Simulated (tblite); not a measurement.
**Ge2H5BrO (SMILES [GeH3][O][GeH2][Br]) at 3 levels**

Wanted: a comparison of 3 runs (GFN2-xTB, GFN1-xTB, IPEA1-xTB) of Ge2H5BrO. The job is set up through a Python script.

The results are computed with tblite 0.8.0.

2 further runs of the same task are left out: 2 set aside as unsound or not needed.

## 1. Starting point

The species is Ge2H5BrO (9 atoms), meant as a singlet with charge 0. As SMILES, `[GeH3][O][GeH2][Br]`. The shape comes from GFN2-xTB, which is rough for such elements, and wasn't checked as a minimum. This is one conformer, not always the lowest.

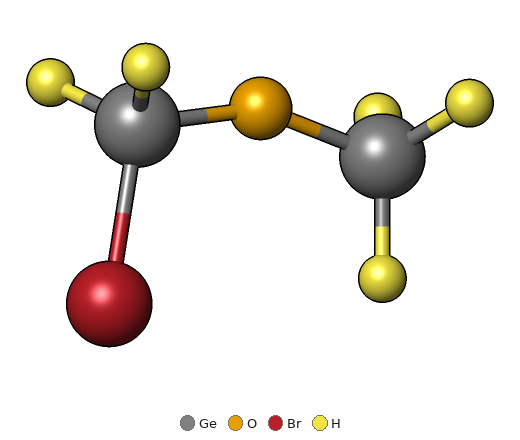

The structure, seen from a chosen angle (germanium grey, oxygen amber, bromine red, hydrogen yellow).

## 2. A calculation of the kind “dissociation” at GFN2-xTB (run 1)

geom.xyz

```xyz
9

Ge     0.589950     1.577380     0.365110
O     -0.404810     0.241170    -0.185570
Ge    -0.745700    -1.429650    -0.430600
Br     1.004060    -2.643080     0.319570
H      0.793470     2.400600    -0.868960
H      1.862540     1.005310     0.915070
H     -0.253670     2.250410     1.403410
H     -1.959780    -1.763460     0.398970
H     -0.886060    -1.638670    -1.917000
```

job.py

```python
import json
import numpy as np
from tblite.interface import Calculator
from tblite.interface import symbols_to_numbers

symbols = list(map(str, np.loadtxt("geom.xyz", skiprows=2, usecols=0, dtype=str, ndmin=1)))
numbers = np.array(symbols_to_numbers(symbols))
positions = np.loadtxt("geom.xyz", skiprows=2, usecols=(1, 2, 3), ndmin=2) / 0.5291772

def run(atoms, charge, uhf):
    calc = Calculator("GFN2-xTB", numbers[atoms], positions[atoms], charge=charge, uhf=uhf)
    calc.set("verbosity", 0)
    return calc.singlepoint()

result = run(list(range(len(numbers))), 0, 0)
a, b = [0, 1, 2, 3, 4, 6, 7, 8], [5]  # atoms on either side of the bond
channels = [[0, 1, 0, 1], [1, 0, -1, 0]]  # charge and unpaired electrons of a, then of b
print(f"whole molecule: E = {result.get('energy'):.8f} Eh")
print("fragment a:", " ".join(symbols[i] for i in a), "  fragment b:", " ".join(symbols[i] for i in b))
de = []
for qa, na, qb, nb in channels:
    ea, eb = run(a, qa, na).get("energy"), run(b, qb, nb).get("energy")
    de.append(float(ea + eb - result.get("energy")))
    print(f"a({qa:+d}, {na}) + b({qb:+d}, {nb}): E(a) = {ea:.6f}, E(b) = {eb:.6f} Eh, snapping energy {de[-1] * 627.5095:.3f} kcal/mol")
out = {k: np.asarray(result.get(k)).tolist() for k in ("energy", "gradient", "charges", "dipole", "orbital-energies", "orbital-occupations")}
out.update(symbols=symbols, positions=(positions * 0.529177210903).tolist(), snap=de)
json.dump(out, open("results.json", "w"))
```

Launch:

```bash
$ python job.py
```

Output:

```text
whole molecule: E = -14.64404172 Eh
fragment a: Ge O Ge Br H H H H   fragment b: H
a(+0, 1) + b(+0, 1): E(a) = -14.092297, E(b) = -0.393483 Eh, snapping energy 99.311 kcal/mol
a(+1, 0) + b(-1, 0): E(a) = -13.624042, E(b) = -0.610747 Eh, snapping energy 256.810 kcal/mol
```

It took 0.8 s on 1 thread of Intel Xeon at 2.50GHz (Skylake/Cascade Lake), shared host.

## 3. A calculation of the kind “dissociation” at GFN1-xTB (run 2)

run.py

```python
"""GFN1-xTB bond snapping energies"""
import json
import numpy as np
from tblite.interface import Calculator

symbols = ["Ge", "O", "Ge", "Br", "H", "H", "H", "H", "H"]
numbers = np.array([32, 8, 32, 35, 1, 1, 1, 1, 1])
positions = np.array([  # bohr
    [1.114844, 2.980816, 0.689958],
    [-0.764980, 0.455745, -0.350676],
    [-1.409169, -2.701647, -0.813716],
    [1.897398, -4.994697, 0.603900],
    [1.499441, 4.536477, -1.642096],
    [3.519690, 1.899761, 1.729232],
    [-0.479367, 4.252659, 2.652061],
    [-3.703447, -3.332456, 0.753944],
    [-1.674411, -3.096638, -3.622605],
])

def run(atoms, charge, uhf):
    tb = Calculator("GFN1-xTB", numbers[atoms], positions[atoms], charge=charge, uhf=uhf)
    tb.set("verbosity", 0)
    tb.add("spin-polarization", 1.0)
    return tb.singlepoint()

sp = run(list(range(len(numbers))), 0, 0)
a, b = [0, 1, 2, 3, 4, 6, 7, 8], [5]  # atoms on either side of the bond
channels = [[0, 1, 0, 1], [1, 0, -1, 0]]  # charge and unpaired electrons of a, then of b
print(f"whole molecule: E = {sp.get('energy'):.8f} Eh")
print("fragment a:", " ".join(symbols[i] for i in a), "  fragment b:", " ".join(symbols[i] for i in b))
de = []
for qa, na, qb, nb in channels:
    ea, eb = run(a, qa, na).get("energy"), run(b, qb, nb).get("energy")
    de.append(float(ea + eb - sp.get("energy")))
    print(f"a({qa:+d}, {na}) + b({qb:+d}, {nb}): E(a) = {ea:.6f}, E(b) = {eb:.6f} Eh, snapping energy {de[-1] * 627.5095:.3f} kcal/mol")
out = {k: np.asarray(sp.get(k)).tolist() for k in ("energy", "gradient", "charges", "dipole", "orbital-energies", "orbital-occupations")}
out.update(symbols=symbols, positions=(positions * 0.529177210903).tolist(), snap=de)
json.dump(out, open("results.json", "w"))
```

Launch:

```bash
$ python run.py
```

Output:

```text
whole molecule: E = -14.68216661 Eh
fragment a: Ge O Ge Br H H H H   fragment b: H
a(+0, 1) + b(+0, 1): E(a) = -14.093141, E(b) = -0.437242 Eh, snapping energy 95.246 kcal/mol
a(+1, 0) + b(-1, 0): E(a) = -13.632690, E(b) = -0.567809 Eh, snapping energy 302.251 kcal/mol
```

Run time: 1 s. Hardware: 1 thread of Intel Xeon at 2.50GHz (Skylake/Cascade Lake), shared host.

## 4. A calculation of the kind “dissociation” at IPEA1-xTB (run 3)

calc.py

```python
"""IPEA1-xTB bond snapping energies"""
import json
import numpy as np
from tblite.interface import Calculator
from tblite.interface import symbols_to_numbers

geometry = """
Ge     0.589950     1.577380     0.365110
O     -0.404810     0.241170    -0.185570
Ge    -0.745700    -1.429650    -0.430600
Br     1.004060    -2.643080     0.319570
H      0.793470     2.400600    -0.868960
H      1.862540     1.005310     0.915070
H     -0.253670     2.250410     1.403410
H     -1.959780    -1.763460     0.398970
H     -0.886060    -1.638670    -1.917000
"""
lines = [l.split() for l in geometry.strip().splitlines()]
symbols = [l[0] for l in lines]
numbers = np.array(symbols_to_numbers(symbols))
positions = np.array([l[1:4] for l in lines], float) / 0.529177210903

def run(atoms, charge, uhf):
    tb = Calculator("IPEA1-xTB", numbers[atoms], positions[atoms], charge=charge, uhf=uhf)
    tb.set("verbosity", 0)
    return tb.singlepoint()

res = run(list(range(len(numbers))), 0, 0)
a, b = [0, 1, 2, 3, 4, 5, 7, 8], [6]  # atoms on either side of the bond
channels = [[0, 1, 0, 1], [1, 0, -1, 0]]  # charge and unpaired electrons of a, then of b
print(f"whole molecule: E = {res.get('energy'):.8f} Eh")
print("fragment a:", " ".join(symbols[i] for i in a), "  fragment b:", " ".join(symbols[i] for i in b))
de = []
for qa, na, qb, nb in channels:
    ea, eb = run(a, qa, na).get("energy"), run(b, qb, nb).get("energy")
    de.append(float(ea + eb - res.get("energy")))
    print(f"a({qa:+d}, {na}) + b({qb:+d}, {nb}): E(a) = {ea:.6f}, E(b) = {eb:.6f} Eh, snapping energy {de[-1] * 627.5095:.3f} kcal/mol")
out = {k: np.asarray(res.get(k)).tolist() for k in ("energy", "gradient", "charges", "dipole", "orbital-energies", "orbital-occupations")}
out.update(symbols=symbols, positions=(positions * 0.529177210903).tolist(), snap=de)
json.dump(out, open("results.json", "w"))
```

Launch:

```bash
$ python calc.py
```

Output:

```text
whole molecule: E = -15.99999485 Eh
fragment a: Ge O Ge Br H H H H   fragment b: H
a(+0, 1) + b(+0, 1): E(a) = -15.356914, E(b) = -0.386674 Eh, snapping energy 160.898 kcal/mol
a(+1, 0) + b(-1, 0): E(a) = -14.858594, E(b) = -0.620929 Eh, snapping energy 326.601 kcal/mol
```

It took 0.42 s on 1 thread of Intel Xeon at 2.50GHz (Skylake/Cascade Lake), shared host.

## 5. The series

| run | level | spin polarization | energy (Eh) | dipole moment (D) | HOMO energy (eV) | LUMO energy (eV) | wall time |
| --- | --- | --- | --- | --- | --- | --- | --- |
| 1 | GFN2-xTB | – | -14.644042 | 4.41 | -11.85 | -5.20 | 0.8 s |
| 2 | GFN1-xTB | 1 | -14.682167 | 1.03 | -12.09 | -6.42 | 1 s |
| 3 | IPEA1-xTB | – | -15.999995 | 1.29 | -13.29 | -8.13 | 0.42 s |

## 6. Outcome

| quantity | value |
| --- | --- |
| run 3: total energy | -15.99999 Eh |
| run 3: dipole moment | 1.29 D |
| run 3: HOMO energy | -13.29 eV |
| run 3: LUMO energy | -8.13 eV |
| run 3: HOMO–LUMO gap | 5.16 eV |
| run 3: largest force on an atom | 1.968 eV/Å |

**Reading.** The dipole moment (its size) runs from 1.03 D (GFN1-xTB) to 4.41 D (GFN2-xTB). The HOMO–LUMO gap runs from 5.16 eV (IPEA1-xTB) to 6.64 eV (GFN2-xTB). Force-field and semi-empirical energies have zeros of their own, so their totals don't compare. All runs together took 2.2 s, the longest 1 s.
